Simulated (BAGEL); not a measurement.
# triplet CH2GeN−: levels of theory compared

Aim: a comparison of 4 runs (ROHF/6-31G*, UHF/6-31G*, ROHF/cc-pVDZ, UHF/cc-pVDZ) of triplet CH2GeN−. 

The calculation is run with BAGEL 1.2.2.

### Step 1. The system as given

CH2GeN−: 5 atoms, total charge -1, spin state triplet. As SMILES of the parent species, `N#[C][GeH2-]`. The shape comes from GFN2-xTB, which is rough for such elements, and wasn't checked as a minimum. That shape belongs to the parent species and isn't relaxed for this state.

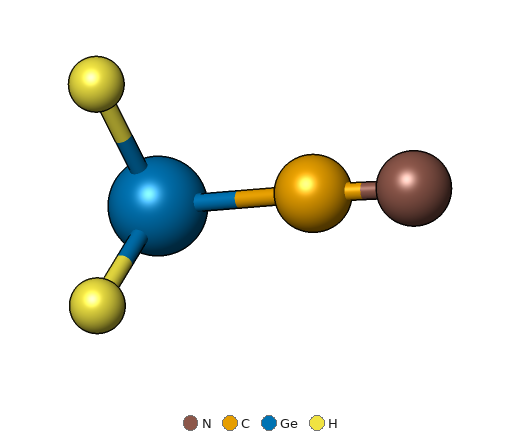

The structure, seen from a chosen angle (nitrogen brown, carbon amber, germanium blue, hydrogen yellow).

### Step 2. A single-point energy at ROHF/6-31G(d) (density fitting with qzvpp-jkfit, spherical functions) (run 1)

Contents of hf.json:

```json
{ "bagel" : [

{
  "title" : "molecule",
  "basis" : "6-31gs.json",
  "df_basis" : "qzvpp-jkfit",
  "angstrom" : "true",
  "geometry" : [
    { "atom" : "N", "xyz" : [       1.312220,      -1.146800,       1.308460 ] },
    { "atom" : "C", "xyz" : [       0.698540,      -0.577140,       0.507840 ] },
    { "atom" : "Ge", "xyz" : [      -0.115330,       0.254410,      -1.086220 ] },
    { "atom" : "H", "xyz" : [      -1.622730,      -0.214430,      -0.512130 ] },
    { "atom" : "H", "xyz" : [      -0.272690,       1.683960,      -0.217940 ] }
  ]
},

{
  "title" : "rohf",
  "charge" : -1,
  "nopen" : 2
},

{
  "title" : "print",
  "file" : "orbitals.molden",
  "orbitals" : "true"
}

]}
```

The basis set 6-31G* is read from a file made from the Basis Set Exchange's data (not shown).

On the command line:

```bash
$ BAGEL_NUM_THREADS=1 BAGEL hf.json > hf.out
```

What it wrote:

```text
* using 1 threads per process

  ===============================================================
  ===============================================================

  *** Geometry ***

  { "atom" : "N", "xyz" : [      2.479736,     -2.167138,      2.472631 ] },
  { "atom" : "C", "xyz" : [      1.320049,     -1.090637,      0.959679 ] },
  { "atom" : "Ge", "xyz" : [     -0.217942,      0.480765,     -2.052658 ] },
  { "atom" : "H", "xyz" : [     -3.066515,     -0.405214,     -0.967785 ] },
  { "atom" : "H", "xyz" : [     -0.515309,      3.182223,     -0.411847 ] },

  Number of auxiliary basis functions:      454

  Since a DF basis is specified, we compute 2- and 3-index integrals:
    o Being stored without compression. Storage requirement is 0.015 GB

  Number of basis functions:       64
  Number of electrons      :       47

    * METHOD: MOLECULE                             0.18

  *** Open-shell HF ***

  === Nuclear Repulsion ===
   133.5880538566

      * DIIS with orbital gradients will be used.

  === ROHF iteration (6-31gs.json) ===
      0      -2168.01486749          0.05015311           0.10
      1      -2167.82259023          0.07193523           0.10
      2      -2167.74450884          0.07327910           0.10
      3      -2168.35094815          0.00634636           0.10
      4      -2168.37073731          0.00508921           0.10
      5      -2168.37999763          0.00321648           0.10
      6      -2168.38915345          0.00191474           0.10
      7      -2168.39172822          0.00092858           0.10
      8      -2168.39232654          0.00038165           0.10
      9      -2168.39246865          0.00017974           0.09
     10      -2168.39250270          0.00007880           0.10
     11      -2168.39251875          0.00004452           0.09
     12      -2168.39252108          0.00002890           0.09
     13      -2168.39252575          0.00002700           0.09
     14      -2168.39252725          0.00002683           0.09
     15      -2168.39252878          0.00002836           0.09
     16      -2168.39252077          0.00001815           0.09
     17      -2168.39251797          0.00001500           0.10
     18      -2168.39251400          0.00000959           0.09
     19      -2168.39251364          0.00000415           0.09
     20      -2168.39251373          0.00000289           0.10
     21      -2168.39251373          0.00000146           0.10
     22      -2168.39251380          0.00000054           0.10
     23      -2168.39251385          0.00000034           0.10
     24      -2168.39251387          0.00000019           0.10
     25      -2168.39251387          0.00000013           0.10
     26      -2168.39251386          0.00000010           0.10
     27      -2168.39251386          0.00000008           0.10
     28      -2168.39251386          0.00000008           0.10
     29      -2168.39251386          0.00000007           0.10
     30      -2168.39251386          0.00000006           0.09
     31      -2168.39251386          0.00000004           0.09
     32      -2168.39251386          0.00000003           0.09
     33      -2168.39251386          0.00000002           0.09
     34      -2168.39251386          0.00000001           0.09
    * SCF iteration converged.

    * S^2 (ROHF) is 2.0000

    * Permanent dipole moment:
           (    0.273694,    -0.359649,     1.026458) a.u.

    * METHOD: ROHF                                 3.54

    * METHOD: PRINT                                0.01

  ===============================================================
```

It took 3.9 s on 1 thread of Arm Neoverse V2, shared host; peak memory 0.092 GiB.

### Step 3. A single-point energy at UHF/6-31G(d) (density fitting with qzvpp-jkfit, spherical functions) (run 2)

Contents of hf.json:

```json
{ "bagel": [

{
  "title": "molecule",
  "basis": "6-31gs.json",
  "df_basis": "qzvpp-jkfit",
  "angstrom": "true",
  "geometry": [
    { "atom": "N", "xyz": [       1.312220,      -1.146800,       1.308460 ] },
    { "atom": "C", "xyz": [       0.698540,      -0.577140,       0.507840 ] },
    { "atom": "Ge", "xyz": [      -0.115330,       0.254410,      -1.086220 ] },
    { "atom": "H", "xyz": [      -1.622730,      -0.214430,      -0.512130 ] },
    { "atom": "H", "xyz": [      -0.272690,       1.683960,      -0.217940 ] }
  ]
},

{ "title": "uhf", "charge": -1, "nopen": 2 },

{ "title": "print", "file": "orbitals.molden", "orbitals": "true" }

]}
```

The basis set 6-31G* is read from a file made from the Basis Set Exchange's data (not shown).

On the command line:

```bash
$ BAGEL_NUM_THREADS=1 BAGEL hf.json > hf.out
```

What it wrote:

```text
* using 1 threads per process

  ===============================================================
  ===============================================================

  *** Geometry ***

  { "atom" : "N", "xyz" : [      2.479736,     -2.167138,      2.472631 ] },
  { "atom" : "C", "xyz" : [      1.320049,     -1.090637,      0.959679 ] },
  { "atom" : "Ge", "xyz" : [     -0.217942,      0.480765,     -2.052658 ] },
  { "atom" : "H", "xyz" : [     -3.066515,     -0.405214,     -0.967785 ] },
  { "atom" : "H", "xyz" : [     -0.515309,      3.182223,     -0.411847 ] },

  Number of auxiliary basis functions:      454

  Since a DF basis is specified, we compute 2- and 3-index integrals:
    o Being stored without compression. Storage requirement is 0.015 GB

  Number of basis functions:       64
  Number of electrons      :       47

    * METHOD: MOLECULE                             0.18

  *** Open-shell HF ***

  === Nuclear Repulsion ===
   133.5880538566

      * DIIS with orbital gradients will be used.

  === UHF iteration (6-31gs.json) ===
      0      -2168.01486749          0.05015311           0.10
      1      -2167.83113335          0.07182989           0.10
      2      -2167.76980571          0.07263535           0.09
      3      -2168.35068748          0.00670513           0.09
      4      -2168.37551112          0.00503869           0.09
      5      -2168.38526683          0.00300649           0.10
      6      -2168.39507547          0.00179826           0.09
      7      -2168.39774989          0.00090424           0.10
      8      -2168.39849013          0.00033965           0.10
      9      -2168.39862043          0.00019630           0.10
     10      -2168.39868995          0.00008144           0.10
     11      -2168.39870850          0.00004614           0.10
     12      -2168.39873350          0.00003060           0.10
     13      -2168.39874948          0.00003000           0.10
     14      -2168.39875931          0.00002969           0.10
     15      -2168.39876486          0.00002971           0.10
[... 65 lines of this table left out ...]
     81      -2168.39883759          0.00000001           0.10
     82      -2168.39883759          0.00000001           0.10
     83      -2168.39883759          0.00000001           0.09
     84      -2168.39883759          0.00000001           0.10
     85      -2168.39883759          0.00000001           0.10
     86      -2168.39883759          0.00000001           0.10
     87      -2168.39883759          0.00000001           0.10
     88      -2168.39883759          0.00000001           0.10
    * SCF iteration converged.

    * S^2 (UHF) is 2.0643

    * Permanent dipole moment:
           (    0.296467,    -0.371440,     0.997095) a.u.

    * METHOD: UHF                                  8.68

    * METHOD: PRINT                                0.01

  ===============================================================
```

Wall time 9.3 s (1 thread of Arm Neoverse V2, shared host); peak memory 0.091 GiB.

Run 3 isn't shown in full; the table further down has it.

### Step 4. The energy at UHF/cc-pVDZ (density fitting with qzvpp-jkfit) (run 4)

Contents of calc.json:

```json
{ "bagel" : [

{
  "title" : "molecule",
  "basis" : "cc-pvdz.json",
  "df_basis" : "qzvpp-jkfit",
  "angstrom" : true,
  "geometry" : [
    { "atom" : "N", "xyz" : [       1.312220,      -1.146800,       1.308460 ] },
    { "atom" : "C", "xyz" : [       0.698540,      -0.577140,       0.507840 ] },
    { "atom" : "Ge", "xyz" : [      -0.115330,       0.254410,      -1.086220 ] },
    { "atom" : "H", "xyz" : [      -1.622730,      -0.214430,      -0.512130 ] },
    { "atom" : "H", "xyz" : [      -0.272690,       1.683960,      -0.217940 ] }
  ]
},

{
  "title" : "uhf",
  "charge" : -1,
  "nopen" : 2
},

{
  "title" : "print",
  "file" : "orbitals.molden",
  "orbitals" : true
}

]}
```

The basis set cc-pVDZ is read from a file made from the Basis Set Exchange's data (not shown).

On the command line:

```bash
$ BAGEL_NUM_THREADS=1 BAGEL calc.json > calc.out
```

What it wrote:

```text
* using 1 threads per process

  ===============================================================
  ===============================================================

  *** Geometry ***

  { "atom" : "N", "xyz" : [      2.479736,     -2.167138,      2.472631 ] },
  { "atom" : "C", "xyz" : [      1.320049,     -1.090637,      0.959679 ] },
  { "atom" : "Ge", "xyz" : [     -0.217942,      0.480765,     -2.052658 ] },
  { "atom" : "H", "xyz" : [     -3.066515,     -0.405214,     -0.967785 ] },
  { "atom" : "H", "xyz" : [     -0.515309,      3.182223,     -0.411847 ] },

  Number of auxiliary basis functions:      454

  Since a DF basis is specified, we compute 2- and 3-index integrals:
    o Being stored without compression. Storage requirement is 0.015 GB

  Number of basis functions:       65
  Number of electrons      :       47

    * METHOD: MOLECULE                             0.18

  *** Open-shell HF ***

  === Nuclear Repulsion ===
   133.5880538566

      * DIIS with orbital gradients will be used.

  === UHF iteration (cc-pvdz.json) ===
      0      -2168.26838862          0.04465124           0.10
      1      -2168.04730017          0.07289443           0.10
      2      -2167.92557369          0.06697095           0.10
      3      -2168.61669465          0.01091600           0.10
      4      -2168.65089121          0.00570932           0.10
      5      -2168.66107937          0.00341289           0.10
      6      -2168.67127585          0.00172023           0.10
      7      -2168.67314252          0.00085777           0.10
      8      -2168.67381368          0.00023007           0.10
      9      -2168.67388531          0.00008245           0.10
     10      -2168.67391091          0.00004596           0.10
     11      -2168.67393011          0.00002869           0.10
     12      -2168.67394290          0.00002184           0.10
     13      -2168.67395376          0.00002168           0.10
     14      -2168.67397366          0.00001874           0.10
     15      -2168.67400127          0.00001511           0.10
[... 38 lines of this table left out ...]
     54      -2168.67402092          0.00000005           0.10
     55      -2168.67402092          0.00000004           0.10
     56      -2168.67402092          0.00000004           0.10
     57      -2168.67402092          0.00000003           0.10
     58      -2168.67402092          0.00000003           0.10
     59      -2168.67402092          0.00000002           0.10
     60      -2168.67402092          0.00000002           0.10
     61      -2168.67402092          0.00000001           0.10
    * SCF iteration converged.

    * S^2 (UHF) is 2.0563

    * Permanent dipole moment:
           (    0.122719,    -0.274048,     1.165282) a.u.

    * METHOD: UHF                                  6.23

    * METHOD: PRINT                                0.01

  ===============================================================
```

Run time: 6.6 s. Hardware: 1 thread of Arm Neoverse V2, shared host.

### Step 5. The series

```tsv
run	level	energy (Eh)	⟨S²⟩	wall time
1	ROHF/6-31G* (density fitting with qzvpp-jkfit, spherical functions)	-2168.392514	2.000	3.9 s
2	UHF/6-31G* (density fitting with qzvpp-jkfit, spherical functions)	-2168.398838	2.064	9.3 s
3	ROHF/cc-pVDZ (density fitting with qzvpp-jkfit)	-2168.667767	2.000	3.9 s
4	UHF/cc-pVDZ (density fitting with qzvpp-jkfit)	-2168.674021	2.056	6.6 s
```

### Step 6. Results

| quantity | value |
| --- | --- |
| run 4: total energy | -2168.67402 Eh |
| run 4: ⟨S²⟩ | 2.056 |

Over the runs the total energy spans 7.660 eV. All runs together took 24 s, the longest 9.3 s.
